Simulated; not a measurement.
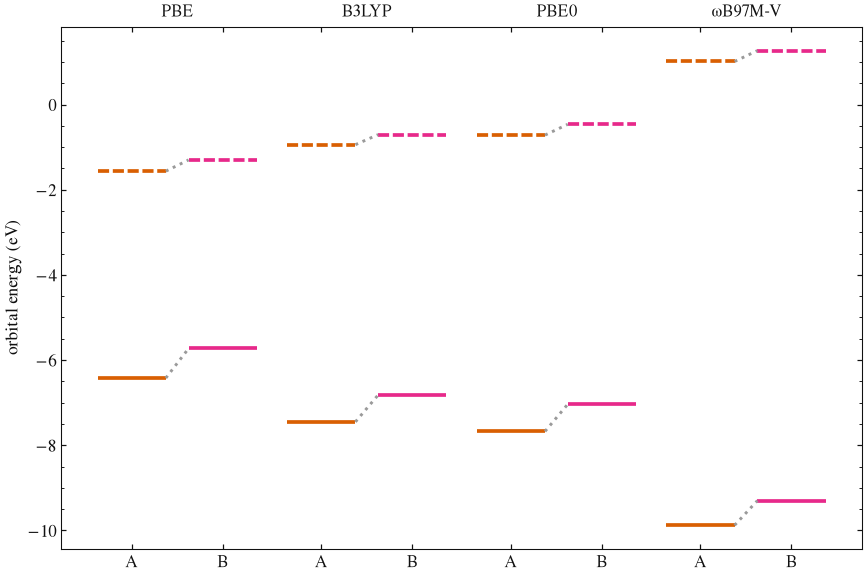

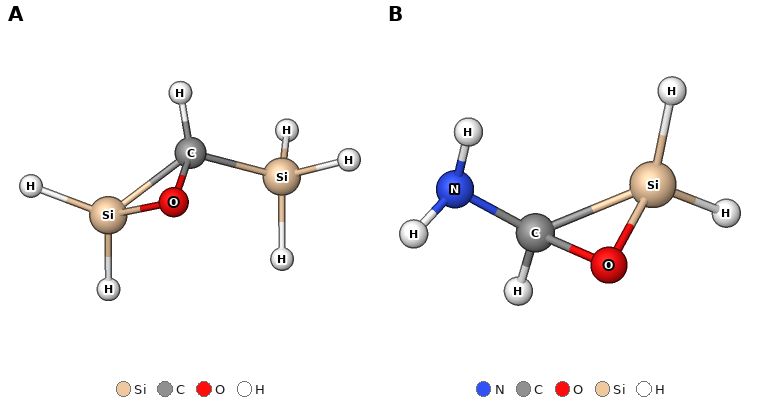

One change: A, CH₆OSi₂ (SMILES [SiH3][C@@H]1O[SiH2]1), becomes B, CH₅NOSi (SMILES N[C@@H]1O[SiH2]1). SiH₃ on C is replaced by NH₂. HOMO (solid) and LUMO (dashed) computed in def2-TZVPP at PBE0-D4/def2-TZVP geometries, both minima by their frequencies, gas phase. Empty levels above zero depend strongly on the basis.

> What does the change do to HOMO and LUMO?

PBE: the HOMO rises by 0.69 eV, the LUMO rises by 0.26 eV, and the separation goes from 4.86 to 4.43 eV. B3LYP: the HOMO rises by 0.63 eV, the LUMO rises by 0.24 eV, and the separation goes from 6.51 to 6.11 eV. PBE0: the HOMO rises by 0.64 eV, the LUMO rises by 0.25 eV, and the separation goes from 6.96 to 6.57 eV. ωB97M-V: the HOMO rises by 0.58 eV, the LUMO rises by 0.25 eV, and the separation goes from 10.89 to 10.57 eV.

> Do the functionals agree on the effect?

They agree on the direction for both levels; the HOMO shift lies between 0.58 and 0.69 eV and the LUMO shift between 0.24 and 0.26 eV, while the separations themselves differ by up to 6.1 eV between functionals.
